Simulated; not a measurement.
# Relaxation around Sc on the C site in C

Sc on the C site in C, a crystal with space group Fd3̄m: charge state −1, in a supercell of 128 atoms whose total spin moment was set to 2 μB. The atoms were relaxed with PBEsol.

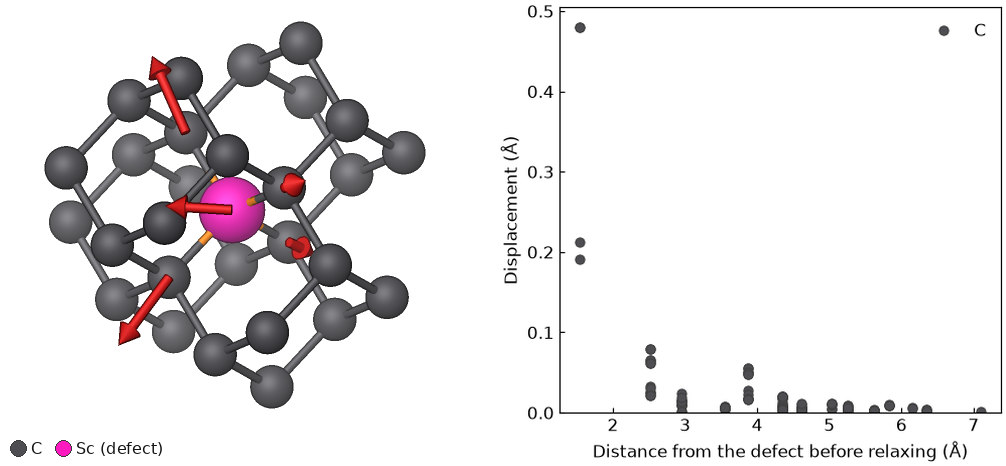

Left: the surroundings of the defect before relaxing, with arrows 3 times as long as the displacements. Right: how far each other atom moves.

The nearest neighbours of the Sc atom are four C. Their distance from it grows from 1.54 to 1.91 Å on average. They don't all do so alike: afterwards they lie between 1.84 and 1.99 Å away. Sc itself leaves the site's centre by 0.37 Å. The largest displacement of another atom is 0.48 Å; beyond 5.0 Å, half the shortest distance between a defect and its periodic image, no atom moves by more than 0.02 Å.

Measured cost: 6.8 min on 4 threads of Arm Neoverse V2, shared host (relaxation of atoms, PBEsol, spin-polarised, ScC127, 128 atoms, charge -1, k-mesh 1×1×1, cutoff 420 eV).
